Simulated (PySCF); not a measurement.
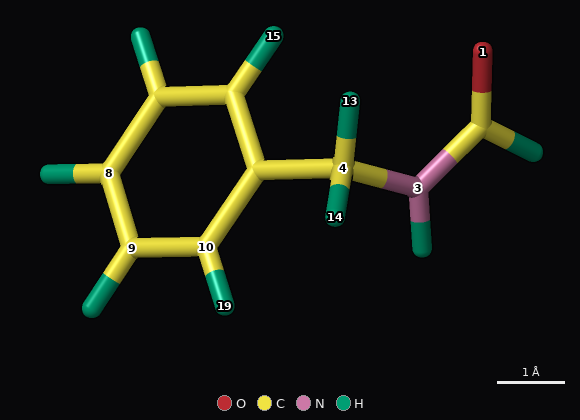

C₈H₉NO, before the relaxation. Style: stick. Shown at a tilt.

The start comes from GFN2-xTB. Its atoms were then displaced at random by about 0.01 Å.

These are results of PBE0-D3(BJ)/def2-SVP geometry optimisation, gas phase in PySCF 2.14.0, density-fitted response routines, not measurements.

```xyz
19

O     3.1896    1.6434    0.0345
C     2.9968    0.6578   -0.6128
N     2.1560   -0.3478   -0.2893
C     1.3384   -0.2872    0.8776
C    -0.1394   -0.1758    0.4502
C    -0.6700    1.0793    0.1372
C    -1.9670    1.1849   -0.2886
C    -2.7538    0.0625   -0.4097
C    -2.2476   -1.1809   -0.0758
C    -0.9375   -1.3006    0.3443
H     3.5384    0.4520   -1.5429
H     2.0577   -1.1206   -0.9041
H     1.5892    0.5988    1.4414
H     1.4405   -1.1866    1.4925
H    -0.0481    1.9419    0.2281
H    -2.3825    2.1720   -0.5242
H    -3.7916    0.1568   -0.7368
H    -2.8678   -2.0649   -0.1822
H    -0.5320   -2.2781    0.5814
```

> Where does the relaxation end?

The largest move after the best rigid fit is that of H15, 0.40 Å. Largest moves by element: H 0.40 Å, O 0.38 Å, C 0.24 Å, N 0.11 Å. Near-neighbour distances that change, for instance: C4–C5 1.542 → 1.509 Å, C6–H15 1.067 → 1.094 Å, C6–C7 1.369 → 1.392 Å, C2–H11 1.096 → 1.117 Å. Among the angles between lasting bonds that change: N3–C4–C5 109.0° → 113.3°, N3–C4–H13 109.2° → 105.9°, H13–C4–H14 111.1° → 107.8°. After 14 geometry steps the energy has fallen by 0.175 eV.

Step by step:

```
step  E − E(0), eV
   0        0.0000
   1       -0.1544
   2       -0.1548
   3       -0.1612
   4       -0.1627
   5       -0.1658
   6       -0.1685
   7       -0.1735
   8       -0.1733
   9       -0.1743
  10       -0.1746
  11       -0.1749
  12       -0.1753
  13       -0.1752
  14       -0.1753
```

Final geometry:

```xyz
19

O     2.9181    1.8184    0.2319
C     2.9437    0.8578   -0.5044
N     2.2476   -0.2891   -0.3156
C     1.3285   -0.4616    0.7883
C    -0.1169   -0.2719    0.3984
C    -0.5594    0.9796   -0.0500
C    -1.8854    1.1637   -0.4301
C    -2.7893    0.1014   -0.3652
C    -2.3586   -1.1444    0.0835
C    -1.0279   -1.3282    0.4615
H     3.5694    0.8214   -1.4286
H     2.2639   -0.9852   -1.0501
H     1.6183    0.2870    1.5405
H     1.4725   -1.4588    1.2325
H     0.1488    1.8122   -0.0894
H    -2.2198    2.1453   -0.7747
H    -3.8306    0.2477   -0.6620
H    -3.0606   -1.9800    0.1397
H    -0.6929   -2.3082    0.8145
```

The end point in the same view:

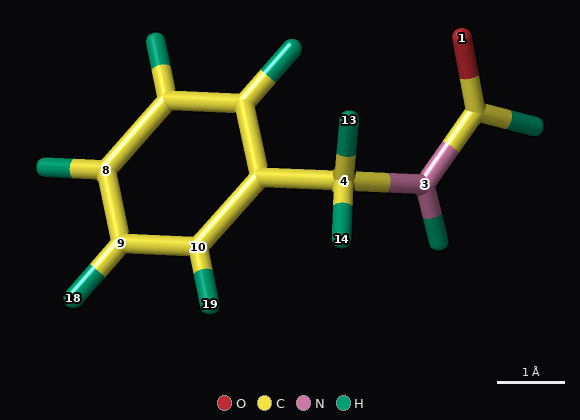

The PBE0-D3(BJ)/def2-SVP geometry optimisation behind this (19 atoms in its input) needed 5.2 min of wall time on one thread of Intel Xeon Platinum 8259CL, with a peak memory of 0.86 GiB. The host was shared with other jobs.
